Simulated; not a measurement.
## Si5H10OF4: nudged elastic band (part 2 of 2)

Si5H10OF4; RKS PBE0-D4/def2-SVP.

Geometry of the input (Å):
```
Si -2.1765  1.9330  -1.6546
F  -1.7162  3.2438  -0.9344
F  -0.9783  1.2128  -2.3568
F  -2.9433  0.9659  -0.6967
F  -3.1809  2.3618  -2.7800
H  0.1271  2.0194  0.6842
O  -0.3615  1.2329  0.4324
Si 0.4553  -0.2289  0.5140
Si -1.0820  -1.9168  0.0023
Si 1.3117  -0.5960  2.6693
Si 2.2436  -0.3051  -1.0064
H  -0.3521  -3.2101  0.1153
H  -2.2204  -1.9197  0.9581
H  -1.5991  -1.7809  -1.3847
H  2.2241  0.5157  3.0605
H  0.2230  -0.6853  3.6797
H  2.0850  -1.8674  2.6754
H  3.1363  0.8706  -0.8011
H  1.7718  -0.3021  -2.4162
H  3.0325  -1.5435  -0.7604
```

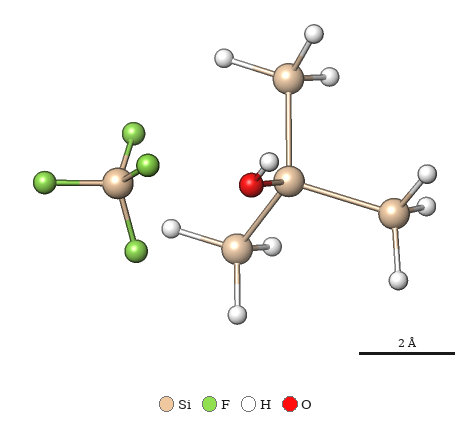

Figure 1. The structure as given in the input (ball-and-stick view, seen at a tilt).

**What the program printed, continued**
```
NEB iter  33: max|band force component| = 4.887e-2 eV/Å  barrier→ = 0.5020 eV  barrier← = 0.4887 eV  CI = image 3  CI's point: of a kind that is not told: the force calls were inconclusive, a negative curvature could not be distinguished from the path's own, the only one lies far off the path, or fixed occupations may fill a level only in part  Δτ_max = 0.0000 Å  (3078 SCF iters)
Total energy: -52421.13605019 eV, -1926.4412175222 hartree
Atom 0 at    -1.493268     1.647044    -1.236961 Å, force    -0.008957    -0.061970     0.017631 eV/Å
Atom 1 at    -0.934736     3.177458    -0.288691 Å, force     0.007696     0.017940     0.031209 eV/Å
Atom 2 at    -0.688742     2.185311    -2.514274 Å, force    -0.005109     0.017053     0.016998 eV/Å
Atom 3 at    -1.772839     0.123244    -1.761364 Å, force     0.001939    -0.005519    -0.000601 eV/Å
Atom 4 at    -3.008994     2.116744    -1.035316 Å, force     0.019334     0.014521    -0.000134 eV/Å
Atom 5 at    -0.463825     2.300060     0.304803 Å, force    -0.016138     0.022208    -0.024874 eV/Å
Atom 6 at    -0.558323     1.116863     0.126788 Å, force    -0.006502     0.014631    -0.051206 eV/Å
Atom 7 at     0.313071    -0.381966     0.375187 Å, force     0.009134     0.011736     0.003997 eV/Å
Atom 8 at    -1.222977    -2.145829     0.163937 Å, force     0.007596    -0.008785     0.000224 eV/Å
Atom 9 at     1.204121    -0.197025     2.534982 Å, force    -0.010310    -0.002491     0.003407 eV/Å
Atom 10 at     1.988029    -0.448250    -1.269078 Å, force    -0.005895    -0.017505    -0.001576 eV/Å
Atom 11 at    -0.729770    -3.260075     1.034083 Å, force    -0.001019    -0.002559     0.001499 eV/Å
Atom 12 at    -2.554408    -1.692250     0.662368 Å, force     0.006553     0.008261     0.000328 eV/Å
Atom 13 at    -1.304297    -2.625543    -1.243379 Å, force     0.000631    -0.001983     0.001472 eV/Å
Atom 14 at     2.023377     1.048751     2.645445 Å, force    -0.002045    -0.002338    -0.005941 eV/Å
Atom 15 at     0.108805    -0.161456     3.550406 Å, force     0.001984    -0.000414     0.002946 eV/Å
Atom 16 at     2.073576    -1.388497     2.773802 Å, force     0.000449    -0.000999     0.003799 eV/Å
Atom 17 at     2.828711     0.785238    -1.196595 Å, force    -0.005478    -0.000537     0.010076 eV/Å
Atom 18 at     1.351001    -0.551143    -2.614179 Å, force     0.004971     0.000654    -0.003646 eV/Å
Atom 19 at     2.841591    -1.648573    -1.011963 Å, force     0.001168    -0.001902    -0.005607 eV/Å
Dipole moment:     0.521371    -0.405202     0.534015 e Å
```

**The last band as extended XYZ (Å, eV, eV/Å)**
```
20
Properties=species:S:1:pos:R:3:forces:R:3 image=0 energy=-52421.63797
Si   -2.1765    1.9330   -1.6546    0.1394  -0.0322   0.1866
F    -1.7162    3.2438   -0.9344    0.3508   0.9214   0.5260
F    -0.9783    1.2128   -2.3568    0.9074  -0.5479  -0.4860
F    -2.9433    0.9659   -0.6967   -0.5505  -0.7432   0.7151
F    -3.1809    2.3618   -2.7800   -0.6983   0.2898  -0.7885
H     0.1271    2.0194    0.6842    0.0822   0.1678   0.0346
O    -0.3615    1.2329    0.4324   -0.4381   0.3805  -0.1585
Si    0.4553   -0.2289    0.5140    0.1962  -0.4441  -0.0177
Si   -1.0820   -1.9168    0.0023    0.0249   0.0809  -0.0001
Si    1.3117   -0.5960    2.6693   -0.0305   0.0234  -0.0667
Si    2.2436   -0.3051   -1.0064   -0.0735   0.0138   0.0401
H    -0.3521   -3.2101    0.1153    0.0670  -0.1222   0.0130
H    -2.2204   -1.9197    0.9581   -0.0955   0.0122   0.0959
H    -1.5991   -1.7809   -1.3847   -0.0305   0.0322  -0.1311
H     2.2241    0.5157    3.0605    0.0840   0.1053   0.0310
H     0.2230   -0.6853    3.6797   -0.1098  -0.0062   0.0902
H     2.0850   -1.8674    2.6754    0.0754  -0.1267  -0.0027
H     3.1363    0.8706   -0.8011    0.0807   0.1112   0.0228
H     1.7718   -0.3021   -2.4162   -0.0598   0.0058  -0.1297
H     3.0325   -1.5435   -0.7604    0.0782  -0.1217   0.0257
20
Properties=species:S:1:pos:R:3:forces:R:3 image=1 energy=-52421.86371
Si   -1.6507    1.7813   -1.2132   -0.0122   0.0013  -0.0088
F    -1.3359    3.2229   -0.5484   -0.0048   0.0009  -0.0055
F    -0.5052    1.0746   -2.1191   -0.0132   0.0108  -0.0110
F    -2.6786    0.7392   -0.5339   -0.0116   0.0094   0.0013
F    -2.5995    2.3057   -2.4076   -0.0090  -0.0083  -0.0133
H    -0.0191    1.9749    0.6960    0.0103  -0.0026  -0.0016
O    -0.4598    1.2022    0.3176   -0.0138   0.0090  -0.0025
Si    0.3747   -0.3381    0.3888    0.0189   0.0055   0.0030
Si   -1.2404   -1.9806   -0.0462    0.0034   0.0012   0.0109
Si    1.1862   -0.4394    2.5874   -0.0022  -0.0103   0.0061
Si    2.0829   -0.2966   -1.2301   -0.0020   0.0033   0.0036
H    -0.5291   -3.2817    0.1617    0.0034  -0.0001  -0.0009
H    -2.3718   -1.8766    0.9181    0.0023  -0.0022   0.0017
H    -1.7106   -1.8999   -1.4577    0.0041   0.0068   0.0029
H     1.9488    0.8164    2.8775    0.0039  -0.0050  -0.0031
H     0.0518   -0.5481    3.5532    0.0059  -0.0040   0.0079
H     2.0956   -1.6148    2.7325   -0.0004  -0.0050  -0.0010
H     2.4260    1.1308   -1.5076    0.0158  -0.0095   0.0141
H     1.6406   -0.9822   -2.4784    0.0067   0.0125  -0.0020
H     3.2943   -0.9900   -0.6905   -0.0053  -0.0135  -0.0017
20
Properties=species:S:1:pos:R:3:forces:R:3 image=2 energy=-52421.82597
Si   -1.6448    1.8541   -1.2687   -0.0551   0.0170   0.0121
F    -1.8044    3.0497   -0.1841   -0.0399   0.0125  -0.0247
F    -0.3082    1.9145   -2.1689    0.0417  -0.0203   0.0497
F    -2.2578    0.3565   -1.1460   -0.0298   0.0027   0.0245
F    -2.7288    2.4146   -2.3225   -0.0017   0.0128  -0.0949
H    -0.1705    1.9236    0.7309    0.0383  -0.0384   0.0311
O    -0.4683    1.1719    0.2019   -0.0081  -0.0017   0.0046
Si    0.3662   -0.3619    0.3622    0.0074   0.0194  -0.0065
Si   -1.2087   -2.0881    0.1357   -0.0032   0.0034   0.0055
Si    1.2560   -0.2985    2.5338    0.0067  -0.0091  -0.0054
Si    2.0200   -0.4017   -1.3011    0.0015  -0.0057   0.0058
H    -0.6069   -3.2753    0.8239    0.0145   0.0036  -0.0103
H    -2.4798   -1.7228    0.8218    0.0074   0.0012   0.0191
H    -1.4321   -2.4295   -1.2972   -0.0119   0.0186  -0.0016
H     2.0596    0.9533    2.7006    0.0047  -0.0050   0.0023
H     0.1492   -0.2971    3.5383    0.0065  -0.0067  -0.0019
H     2.1310   -1.4899    2.7402    0.0082  -0.0041   0.0024
H     2.8440    0.8406   -1.2122    0.0027   0.0011  -0.0040
H     1.3965   -0.5221   -2.6494    0.0032  -0.0038  -0.0020
H     2.8879   -1.5919   -1.0391    0.0069   0.0026  -0.0057
20
Properties=species:S:1:pos:R:3:forces:R:3 image=3 energy=-52421.13601
Si   -1.4933    1.6470   -1.2370   -0.0090  -0.0620   0.0176
F    -0.9347    3.1775   -0.2887    0.0077   0.0179   0.0312
F    -0.6887    2.1853   -2.5143   -0.0051   0.0171   0.0170
F    -1.7728    0.1232   -1.7614    0.0019  -0.0055  -0.0006
F    -3.0090    2.1167   -1.0353    0.0193   0.0145  -0.0001
H    -0.4638    2.3001    0.3048   -0.0161   0.0222  -0.0249
O    -0.5583    1.1169    0.1268   -0.0065   0.0146  -0.0512
Si    0.3131   -0.3820    0.3752    0.0091   0.0117   0.0040
Si   -1.2230   -2.1458    0.1639    0.0076  -0.0088   0.0002
Si    1.2041   -0.1970    2.5350   -0.0103  -0.0025   0.0034
Si    1.9880   -0.4482   -1.2691   -0.0059  -0.0175  -0.0016
H    -0.7298   -3.2601    1.0341   -0.0010  -0.0026   0.0015
H    -2.5544   -1.6923    0.6624    0.0066   0.0083   0.0003
H    -1.3043   -2.6255   -1.2434    0.0006  -0.0020   0.0015
H     2.0234    1.0488    2.6454   -0.0020  -0.0023  -0.0059
H     0.1088   -0.1615    3.5504    0.0020  -0.0004   0.0029
H     2.0736   -1.3885    2.7738    0.0004  -0.0010   0.0038
H     2.8287    0.7852   -1.1966   -0.0055  -0.0005   0.0101
H     1.3510   -0.5511   -2.6142    0.0050   0.0007  -0.0036
H     2.8416   -1.6486   -1.0120    0.0012  -0.0019  -0.0056
20
Properties=species:S:1:pos:R:3:forces:R:3 image=4 energy=-52421.59736
Si   -1.6275    1.2966   -1.5198   -0.0053  -0.0630  -0.0292
F    -0.0734    3.1652    1.0312    0.0597  -0.0211   0.0995
F    -0.7498    2.0251   -2.6298   -0.0099  -0.0017  -0.0104
F    -2.1439   -0.0879   -2.1276   -0.0379   0.0041  -0.0347
F    -2.8759    2.2097   -1.1621    0.0099   0.0165  -0.0039
H    -0.3955    2.3777    0.6458    0.0227   0.0283   0.0330
O    -0.7496    0.9888   -0.1900   -0.0445   0.0174  -0.0155
Si    0.2494   -0.3522    0.2815    0.0035   0.0063  -0.0217
Si   -1.1500   -2.2422    0.2129    0.0095  -0.0119   0.0060
Si    1.0803    0.0825    2.4309    0.0040   0.0085  -0.0102
Si    1.9742   -0.4628   -1.3074    0.0124  -0.0033   0.0033
H    -0.5994   -3.2951    1.1189    0.0124  -0.0051   0.0018
H    -2.5014   -1.8243    0.6957    0.0063  -0.0085   0.0049
H    -1.2511   -2.7825   -1.1741    0.0032  -0.0062   0.0007
H     1.9829    1.2675    2.4303   -0.0083   0.0133  -0.0144
H    -0.0307    0.2570    3.4106   -0.0205   0.0214  -0.0155
H     1.8622   -1.1447    2.7857   -0.0140   0.0185   0.0026
H     2.7825    0.7923   -1.2735   -0.0020  -0.0039   0.0008
H     1.3729   -0.6336   -2.6655   -0.0051  -0.0044   0.0041
H     2.8439   -1.6370   -0.9937    0.0037  -0.0050  -0.0012
20
Properties=species:S:1:pos:R:3:forces:R:3 image=5 energy=-52421.62468
Si   -1.5741    1.4440   -1.6002    0.1729  -0.0514   0.2746
F    -0.5617    2.7165    1.8046    0.0402  -0.1416  -0.0715
F    -0.6698    1.4672   -2.8821    0.6729  -0.0065  -0.8912
F    -2.7198    0.3991   -1.8393   -0.7969  -0.7753  -0.1473
F    -2.2088    2.8592   -1.3975   -0.4540   1.0209   0.1564
H    -0.7067    2.2578    1.0040    0.0052   0.0329   0.0456
O    -0.7155    1.0685   -0.2966    0.1196   0.2269   0.4817
Si    0.2377   -0.2703    0.1819    0.3107  -0.3837   0.2046
Si   -1.0873   -2.2052    0.1140    0.0163   0.0855  -0.0270
Si    1.0451    0.0637    2.3559   -0.0731   0.0861  -0.0604
Si    2.0323   -0.4885   -1.3129   -0.0869   0.0276   0.0219
H    -0.2477   -3.3283    0.6104    0.0835  -0.1043   0.0501
H    -2.2810   -2.0540    0.9867   -0.1076   0.0277   0.0816
H    -1.5244   -2.4979   -1.2764   -0.0353  -0.0232  -0.1326
H     1.9608    1.2272    2.4335    0.0822   0.1046  -0.0120
H    -0.0577    0.1748    3.3410   -0.1101   0.0032   0.0753
H     1.8164   -1.1831    2.6257    0.0692  -0.1140   0.0215
H     2.8220    0.7698   -1.3665    0.0625   0.1230   0.0017
H     1.5480   -0.8274   -2.6768   -0.0520  -0.0332  -0.1256
H     2.8921   -1.5931   -0.8092    0.0806  -0.1053   0.0525
```

**Key numbers**

- outcome: converged
- highest image above the start: 0.502 eV
- highest image above the end: 0.489 eV
- dipole moment (one image of the band): 4.08 D
- hardware: 4 CPU threads and a GPU, shared host
- wall time: 7.3 min (CPU time 12 min)
- peak memory: 1.5 GiB

Hardware used: one NVIDIA H100 GPU, with 4 threads of AMD EPYC 7R13. The machine and GPU were shared with other jobs. The program was a development build.
